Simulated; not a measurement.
# Electronic density of states of liquid Zn₂₄Hg₇Se₇Te₂₄ at 1800 K

Liquid Zn₂₄Hg₇Se₇Te₂₄ at 1800 K. The cell, 62 atoms, is a snapshot of molecular dynamics with a classical force field. Calculated with the PBE functional (a plane-wave cutoff of 420 eV and the Γ point alone). The curves show what each element contributes.

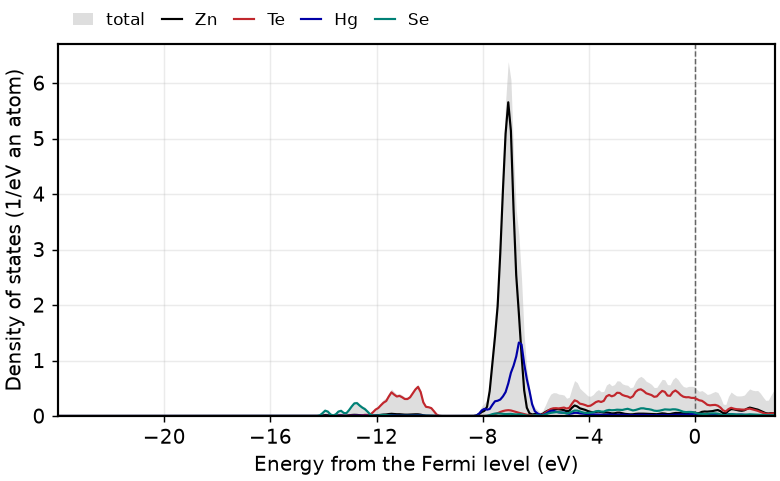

There is no gap: within half an eV of the Fermi level the cell has 0.49 states per eV and atom on average, mostly Te p (about 65 %), then Zn s (15 %). Spin–orbit coupling is left out. A single cell of this size is one sample of the disorder.

Measured cost: 33 s on 8 threads of Intel Xeon Platinum 8488C (Sapphire Rapids), shared host (SCF and DOS, PBE, Zn24Hg7Te24Se7, 62 atoms, k-mesh 1×1×1, cutoff 420 eV).
